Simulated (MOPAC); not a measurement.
# CH₆BFGeS: geometry relaxation (part 1 of 2)

System: CH₆BFGeS, SMILES BC[S][GeH2][F].
Method: PM6, closed shell, in an applied electric field, COSMO solvent dmf (MOPAC 23.2.5).

The geometry: force field.

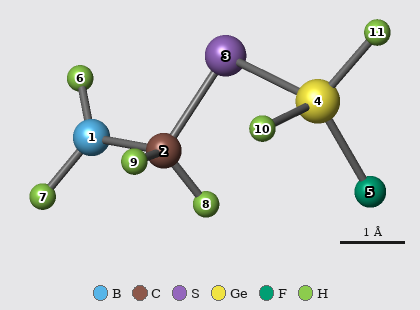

Figure 1. The input geometry (ball-and-stick view, seen at a tilt; atoms are numbered from 1 in the order of the input). Sticks mark near contacts. Bond lengths as drawn: B–C 1.56 Å, B–H 1.15 to 1.23 Å, C–H 1.09 to 1.13 Å, C–S 1.79 Å, F–Ge 1.75 Å, Ge–H 1.50 to 1.62 Å and Ge–S 2.21 Å.

## The input (run.mop)
```
PM6 CYCLES=200 BFGS EPS=37.2 FIELD=(0,0,0.3) GNORM=0.05 AUX(PRECISION=9) THREADS=1
CH6BFGeS

B    0.000000  1    0.000000  1    0.000000  1     0   0   0
C    1.559589  1    0.000000  1    0.000000  1     1   0   0
S    1.791015  1  108.008539  1    0.000000  1     2   1   0
Ge   2.207639  1   96.292363  1  181.193361  1     3   2   1
F    1.751476  1  110.833840  1   59.168708  1     4   3   2
H    1.150337  1  126.771686  1    1.497415  1     1   2   3
H    1.228252  1  117.810881  1  179.063971  1     1   2   3
H    1.130857  1  109.409544  1  242.246125  1     2   1   3
H    1.090580  1  107.736010  1  118.252510  1     2   1   3
H    1.618346  1  105.663471  1  302.962986  1     4   3   2
H    1.498992  1  111.771339  1  186.079558  1     4   3   2
```

## File mol.xyz
```
11
CH6BFGeS
B     -0.681800     1.681800     1.412700
C     -0.465400     0.614600     0.296200
S      0.981500    -0.349900     0.725100
Ge     0.947300    -1.645300    -1.062200
F      1.069600    -0.690900    -2.525700
H     -0.022500     1.851800     2.339900
H     -1.624800     2.458800     1.287700
H     -0.267500     1.135200    -0.688000
H     -1.343400    -0.032100     0.280100
H     -0.508300    -2.352600    -1.061400
H      1.980600    -2.728400    -0.983700
```

Command:
```bash
obabel mol.xyz -omopin -xk "PM6 CYCLES=200 BFGS EPS=37.2 FIELD=(0,0,0.3) GNORM=0.05 AUX(PRECISION=9) THREADS=1" -O run.mop
mopac run.mop
```

## Output
```
MOPAC v23.2.5
PM6 CALCULATION RESULTS

 *  PM6        - The PM6 Hamiltonian to be used
 *  FIELD      - AN EXTERNAL ELECTRIC FIELD IS TO BE USED
 *  EPS=37.2   - USE COSMO IMPLICIT SOLVATION MODEL
 *  BFGS       - USE THE BFGS GEOMETRY OPTIMIZER
 *  THREADS=1  - MULTI-THREADING NOT USED
 *  CYCLES=    - DO A MAXIMUM OF 200 STEPS
 *  GNORM      - EXIT WHEN GRADIENT NORM DROPS BELOW 0.050
 *  AUX        - OUTPUT AUXILIARY INFORMATION
PM6 CYCLES=200 BFGS EPS=37.2 FIELD=(0,0,0.3) GNORM=0.05 AUX(PRECISION=9) THREADS=1
 CH6BFGeS

  ATOM    CHEMICAL      BOND LENGTH      BOND ANGLE     TWIST ANGLE
 NUMBER    SYMBOL       (ANGSTROMS)      (DEGREES)       (DEGREES)
   (I)                     NA:I           NB:NA:I       NC:NB:NA:I       NA    NB    NC
     1       B          0.00000000  *    0.0000000  *    0.0000000  *     0     0     0
     2       C          1.55958900  *    0.0000000  *    0.0000000  *     1     0     0
     3       S          1.79101500  *  108.0085390  *    0.0000000  *     2     1     0
     4      Ge          2.20763900  *   96.2923630  * -178.8066390  *     3     2     1
     5       F          1.75147600  *  110.8338400  *   59.1687080  *     4     3     2
     6       H          1.15033700  *  126.7716860  *    1.4974150  *     1     2     3
     7       H          1.22825200  *  117.8108810  *  179.0639710  *     1     2     3
     8       H          1.13085700  *  109.4095440  * -117.7538750  *     2     1     3
     9       H          1.09058000  *  107.7360100  *  118.2525100  *     2     1     3
    10       H          1.61834600  *  105.6634710  *  -57.0370140  *     4     3     2
    11       H          1.49899200  *  111.7713390  * -173.9204420  *     4     3     2

          CARTESIAN COORDINATES

    NO.       ATOM           X           Y           Z

     1         B          0.0000      0.0000      0.0000
     2         C          1.5596      0.0000      0.0000
     3         S          2.1133      1.7033      0.0000
     4        Ge          4.2745      1.2551     -0.0457
     5         F          4.6861      0.3163     -1.4658
     6         H         -0.6886      0.9211     -0.0241
     7         H         -0.5730     -1.0862     -0.0177
     8         H          1.9354     -0.4967     -0.9439
     9         H          1.8918     -0.4917      0.9150
    10         H          4.5559      0.3278      1.2504
    11         H          5.1028      2.4967      0.0934

           Empirical Formula: C H6 B S Ge F  =    11 atoms

      MOLECULAR POINT GROUP   :   C1

      RHF CALCULATION, NO. OF DOUBLY OCCUPIED LEVELS = 15

          Geometry optimization using BFGS

          THE ELECTRIC FIELD IS   0.00000   0.00000   0.30000 VOLTS/ANGSTROM

 CYCLE:     1 TIME:   0.020 TIME LEFT:  2.00D  GRAD.:    16.033 HEAT: -56.90574
 CYCLE:     2 TIME:   0.012 TIME LEFT:  2.00D  GRAD.:    10.927 HEAT: -58.56017
 CYCLE:     3 TIME:   0.012 TIME LEFT:  2.00D  GRAD.:     9.577 HEAT: -59.44537
 CYCLE:     4 TIME:   0.016 TIME LEFT:  2.00D  GRAD.:    12.510 HEAT: -60.36487
 CYCLE:     5 TIME:   0.012 TIME LEFT:  2.00D  GRAD.:    19.115 HEAT: -61.50366
 CYCLE:     6 TIME:   0.016 TIME LEFT:  2.00D  GRAD.:    23.526 HEAT: -63.01511
 CYCLE:     7 TIME:   0.012 TIME LEFT:  2.00D  GRAD.:    27.959 HEAT: -63.90884
 CYCLE:     8 TIME:   0.012 TIME LEFT:  2.00D  GRAD.:    20.397 HEAT: -65.61778
 CYCLE:     9 TIME:   0.012 TIME LEFT:  2.00D  GRAD.:    10.984 HEAT: -66.38438
 CYCLE:    10 TIME:   0.012 TIME LEFT:  2.00D  GRAD.:     6.066 HEAT: -66.73082
 CYCLE:    11 TIME:   0.012 TIME LEFT:  2.00D  GRAD.:     6.077 HEAT: -66.90641
 CYCLE:    12 TIME:   0.023 TIME LEFT:  2.00D  GRAD.:    84.481 HEAT: -67.38704
 CYCLE:    13 TIME:   0.035 TIME LEFT:  2.00D  GRAD.:     6.799 HEAT: -67.38747
 CYCLE:    14 TIME:   0.012 TIME LEFT:  2.00D  GRAD.:     4.601 HEAT: -67.53552
 CYCLE:    15 TIME:   0.016 TIME LEFT:  2.00D  GRAD.:    14.886 HEAT: -67.69615
 CYCLE:    16 TIME:   0.012 TIME LEFT:  2.00D  GRAD.:     8.701 HEAT: -67.72397
 CYCLE:    17 TIME:   0.012 TIME LEFT:  2.00D  GRAD.:     7.675 HEAT: -67.77346
 CYCLE:    18 TIME:   0.016 TIME LEFT:  2.00D  GRAD.:     7.002 HEAT: -67.79644
 CYCLE:    19 TIME:   0.062 TIME LEFT:  2.00D  GRAD.:     6.735 HEAT: -67.84210
 CYCLE:    20 TIME:   0.012 TIME LEFT:  2.00D  GRAD.:     6.659 HEAT: -67.85496
 CYCLE:    21 TIME:   0.012 TIME LEFT:  2.00D  GRAD.:     6.487 HEAT: -67.87256
 CYCLE:    22 TIME:   0.027 TIME LEFT:  2.00D  GRAD.:     5.017 HEAT: -67.95855
 CYCLE:    23 TIME:   0.012 TIME LEFT:  2.00D  GRAD.:     5.053 HEAT: -68.01779

                    NO POINT LOWER IN ENERGY THAN THE STARTING POINT
                    COULD BE FOUND IN THE LINE MINIMIZATION
 CYCLE:    24 TIME:   0.043 TIME LEFT:  2.00D  GRAD.:     5.048 HEAT: -68.01779
 CYCLE:    25 TIME:   0.023 TIME LEFT:  2.00D  GRAD.:     5.956 HEAT: -68.09575
 CYCLE:    26 TIME:   0.012 TIME LEFT:  2.00D  GRAD.:     7.407 HEAT: -68.25314
 CYCLE:    27 TIME:   0.012 TIME LEFT:  2.00D  GRAD.:     7.236 HEAT: -68.47299
 CYCLE:    28 TIME:   0.012 TIME LEFT:  2.00D  GRAD.:     6.422 HEAT: -68.72803
 CYCLE:    29 TIME:   0.012 TIME LEFT:  2.00D  GRAD.:     7.496 HEAT: -68.78094
 CYCLE:    30 TIME:   0.012 TIME LEFT:  2.00D  GRAD.:     5.940 HEAT: -69.07944
 CYCLE:    31 TIME:   0.016 TIME LEFT:  2.00D  GRAD.:     7.528 HEAT: -69.13297
 CYCLE:    32 TIME:   0.012 TIME LEFT:  2.00D  GRAD.:     3.504 HEAT: -69.27778
 CYCLE:    33 TIME:   0.039 TIME LEFT:  2.00D  GRAD.:     3.483 HEAT: -69.27894

                    NO POINT LOWER IN ENERGY THAN THE STARTING POINT
                    COULD BE FOUND IN THE LINE MINIMIZATION
 CYCLE:    34 TIME:   0.039 TIME LEFT:  2.00D  GRAD.:     3.691 HEAT: -69.27894

                    NO POINT LOWER IN ENERGY THAN THE STARTING POINT
                    COULD BE FOUND IN THE LINE MINIMIZATION

                    SINCE COS WAS JUST RESET,THE SEARCH IS BEING ENDED

 -------------------------------------------------------------------------------
 PM6 CYCLES=200 BFGS EPS=37.2 FIELD=(0,0,0.3) GNORM=0.05 AUX(PRECISION=9) THREADS=1
 CH6BFGeS

     THE LINE MINIMIZATION FAILED TWICE IN A ROW.   TAKE CARE!
     SCF FIELD WAS ACHIEVED

                              PM6 CALCULATION

          FINAL HEAT OF FORMATION =        -69.29132 KCAL/MOL =    -289.91489 KJ/MOL
          VAN DER WAALS AREA      =        145.55 SQUARE ANGSTROMS

          DIELECTRIC ENERGY       =         -0.98023 EV
          COSMO AREA              =        145.55 SQUARE ANGSTROMS
          COSMO VOLUME            =        144.19 CUBIC ANGSTROMS

          GRADIENT NORM           =          3.33447          =       1.00538 PER ATOM
          IONIZATION POTENTIAL    =          9.122750 EV
          HOMO LUMO ENERGIES (EV) =         -9.123 -0.112
          NO. OF FILLED LEVELS    =         15
          MOLECULAR WEIGHT        =        152.5168         POINT GROUP:  C1

          MOLECULAR DIMENSIONS (Angstroms)

            Atom       Atom       Distance
            H    11    H     7     6.34772
            H    10    H     9     3.76085
            H     8    F     5     3.43050

          SCF CALCULATIONS        =         83

          WALL-CLOCK TIME         =      0.711 SECONDS
          COMPUTATION TIME        =      0.666 SECONDS

       FINAL  POINT  AND  DERIVATIVES

   PARAMETER     ATOM    TYPE            VALUE        GRADIENT
      1          1  B    CARTESIAN X     0.006000      0.000000  KCAL/ANGSTROM
      2          1  B    CARTESIAN Y     0.010000     -0.000000  KCAL/ANGSTROM
      3          1  B    CARTESIAN Z    -0.010000     -0.000000  KCAL/ANGSTROM
      4          2  C    BOND            1.554740      0.880355  KCAL/ANGSTROM
      5          2  C    ANGLE          -0.802141      0.000000  KCAL/RADIAN
      6          2  C    DIHEDRAL       -0.802141      0.000000  KCAL/RADIAN
      7          3  S    BOND            1.807350     -0.683985  KCAL/ANGSTROM
      8          3  S    ANGLE         116.311413      0.421004  KCAL/RADIAN
      9          3  S    DIHEDRAL       -0.802141      0.000000  KCAL/RADIAN
     10          4 Ge    BOND            2.270908      0.399199  KCAL/ANGSTROM
     11          4 Ge    ANGLE         112.170135     -0.173600  KCAL/RADIAN
     12          4 Ge    DIHEDRAL      301.581706      0.655748  KCAL/RADIAN
     13          5  F    BOND            1.796680      0.021542  KCAL/ANGSTROM
     14          5  F    ANGLE          88.692709      0.001779  KCAL/RADIAN
     15          5  F    DIHEDRAL      108.577090     -0.768521  KCAL/RADIAN
     16          6  H    BOND            1.184210      1.283818  KCAL/ANGSTROM
     17          6  H    ANGLE         120.823564     -0.317374  KCAL/RADIAN
     18          6  H    DIHEDRAL       18.889159      0.079405  KCAL/RADIAN
     19          7  H    BOND            1.181775     -1.250716  KCAL/ANGSTROM
     20          7  H    ANGLE         117.100744     -0.162408  KCAL/RADIAN
     21          7  H    DIHEDRAL      198.590594      0.094119  KCAL/RADIAN
     22          8  H    BOND            1.123269     -0.693229  KCAL/ANGSTROM
     23          8  H    ANGLE         102.503668      0.923643  KCAL/RADIAN
     24          8  H    DIHEDRAL      240.096744      0.614028  KCAL/RADIAN
     25          9  H    BOND            1.100274      0.235156  KCAL/ANGSTROM
     26          9  H    ANGLE         113.827377     -0.264334  KCAL/RADIAN
     27          9  H    DIHEDRAL      126.926289      0.721201  KCAL/RADIAN
     28         10  H    BOND            1.493208      0.723465  KCAL/ANGSTROM
     29         10  H    ANGLE         114.583984      1.251787  KCAL/RADIAN
     30         10  H    DIHEDRAL      361.701047      0.013340  KCAL/RADIAN
     31         11  H    BOND            1.492421     -0.694602  KCAL/ANGSTROM
     32         11  H    ANGLE         105.662909      0.426035  KCAL/RADIAN
     33         11  H    DIHEDRAL      212.705199     -0.150671  KCAL/RADIAN

  ATOM    CHEMICAL      BOND LENGTH      BOND ANGLE     TWIST ANGLE
 NUMBER    SYMBOL       (ANGSTROMS)      (DEGREES)       (DEGREES)
   (I)                     NA:I           NB:NA:I       NC:NB:NA:I       NA    NB    NC
     1       B          0.00600000  *    0.0100000  *   -0.0100000  *     0     0     0
     2       C          1.55473986  *   -0.8021409  *   -0.8021409  *     1     0     0
     3       S          1.80735018  *  116.3114126  *   -0.8021409  *     2     1     0
     4      Ge          2.27090795  *  112.1701354  *  -58.4182943  *     3     2     1
     5       F          1.79667953  *   88.6927090  *  108.5770900  *     4     3     2
     6       H          1.18421017  *  120.8235637  *   18.8891592  *     1     2     3
     7       H          1.18177473  *  117.1007444  * -161.4094064  *     1     2     3
     8       H          1.12326926  *  102.5036679  * -119.9032558  *     2     1     3
     9       H          1.10027411  *  113.8273771  *  126.9262886  *     2     1     3
    10       H          1.49320840  *  114.5839843  *    1.7010466  *     4     3     2
    11       H          1.49242060  *  105.6629085  * -147.2948009  *     4     3     2

                             CARTESIAN COORDINATES

   1    B        0.005999996     0.010000000    -0.009999997
   2    C        1.560739857     0.010000000    -0.009999997
   3    S        2.361847374     1.630105370    -0.009999997
   4   Ge        1.754415418     2.886455186    -1.801545274
   5    F        0.801461092     3.931592781    -0.693563869
   6    H       -0.600784653     0.972173955    -0.339222394
   7    H       -0.532365132    -0.987130189     0.325389154
   8    H        1.803930025    -0.536709495    -0.960631942
   9    H        2.005231274    -0.594688685     0.794600584
  10    H        0.759903927     2.237556398    -2.706834496
  11    H        2.950110328     3.714031432    -2.137328645

           Empirical Formula: C H6 B S Ge F  =    11 atoms

      MOLECULAR POINT GROUP   :   C1

                  EIGENVALUES
 -37.52898 -30.03444 -23.14862 -18.25607 -16.68416 -14.72046 -14.51558 -14.30236
 -13.48401 -13.10929 -12.08932 -11.34397 -11.03322  -9.86756  -9.12275  -0.11152
   0.02606   0.62241   1.00299   2.20005   2.28450   2.43501   2.48654   2.84617
   3.14917   3.38725   3.93438   4.95303   5.40089   6.01851   6.25874

              NET ATOMIC CHARGES AND DIPOLE CONTRIBUTIONS

  ATOM NO.   TYPE          CHARGE      No. of ELECS.   s-Pop       p-Pop       d-Pop
    1          B           0.068908        2.9311     1.13830     1.79279
    2          C          -0.398658        4.3987     1.11748     3.28118
    3          S          -0.597635        6.5976     1.93299     4.55546     0.10918
    4         Ge           0.918152        3.0818     1.21552     1.86633
    5          F          -0.586646        7.5866     1.96588     5.62077
    6          H           0.047226        0.9528     0.95277
    7          H           0.019585        0.9804     0.98041
    8          H           0.225683        0.7743     0.77432
    9          H           0.170287        0.8297     0.82971
   10          H           0.072396        0.9276     0.92760
   11          H           0.060702        0.9393     0.93930
 DIPOLE           X         Y         Z       TOTAL
 POINT-CHG.     0.246    -2.124    -7.948     8.231
 HYBRID         0.146    -0.280     1.067     1.113
 SUM            0.392    -2.404    -6.881     7.299

          ATOMIC ORBITAL ELECTRON POPULATIONS

     Atom    s        px        py        pz      x^2-y^2     xz        z^2       yz        xy
    1  B   1.13830   0.78127   0.84791   0.16361
    2  C   1.11748   1.14069   0.95662   1.18387
    3  S   1.93299   1.69441   1.21875   1.64231   0.02238   0.01594   0.02499   0.02084   0.02504
    4 Ge   1.21552   0.74440   0.55539   0.56654
    5  F   1.96588   1.89808   1.87231   1.85038
    6  H   0.95277
    7  H   0.98041
    8  H   0.77432
    9  H   0.82971
   10  H   0.92760
   11  H   0.93930

 *                    *
 * JOB ENDED NORMALLY *
 *                    *

 TOTAL JOB TIME:             0.71 SECONDS

 == MOPAC DONE ==
```

## Trajectory as extended XYZ (Å, eV, eV/Å), 34 frames, from step=0 to step=33
```
11
Properties=species:S:1:pos:R:3 step=0 energy=-2.46767
B     0.0100    0.0100   -0.0100
C     1.5650    0.0100   -0.0100
S     2.0762    1.7542   -0.0100
Ge    4.2989    1.5756   -0.1807
F     4.5878    0.7418   -1.6936
H    -0.6404    0.9958   -0.0057
H    -0.5113   -1.0530    0.0117
H     1.9132   -0.5272   -0.9193
H     1.9570   -0.5270    0.8719
H     4.7205    0.6031    0.8924
H     4.9157    2.9452   -0.2024
11
Properties=species:S:1:pos:R:3 step=1 energy=-2.53941
B     0.0100    0.0100   -0.0100
C     1.5684    0.0100   -0.0100
S     2.0685    1.7524   -0.0100
Ge    4.2872    1.7244   -0.3830
F     4.3072    1.0507   -2.0139
H    -0.6103    1.0201   -0.0062
H    -0.5085   -1.0495    0.0213
H     1.9134   -0.5366   -0.9121
H     1.9875   -0.5412    0.8478
H     4.9247    0.7192    0.5097
H     4.7665    3.1356   -0.5287
11
Properties=species:S:1:pos:R:3 step=2 energy=-2.57780
B     0.0100    0.0100   -0.0100
C     1.5700    0.0100   -0.0100
S     2.0624    1.7448   -0.0100
Ge    4.1909    1.8584   -0.7420
F     3.8128    1.2037   -2.3493
H    -0.5903    1.0322   -0.0161
H    -0.5183   -1.0462    0.0269
H     1.9098   -0.5386   -0.9156
H     1.9903   -0.5561    0.8360
H     5.0721    0.8148   -0.1520
H     4.4880    3.3155   -0.9284
11
Properties=species:S:1:pos:R:3 step=3 energy=-2.61767
B     0.0100    0.0100   -0.0100
C     1.5705    0.0100   -0.0100
S     2.0672    1.7326   -0.0100
Ge    3.8981    2.0156   -1.2961
F     2.9789    1.5422   -2.7528
H    -0.5821    1.0349   -0.0318
H    -0.5363   -1.0394    0.0342
H     1.8998   -0.5375   -0.9247
H     2.0042   -0.5654    0.8223
H     4.9516    0.9612   -1.1801
H     4.0506    3.4970   -1.4561
```
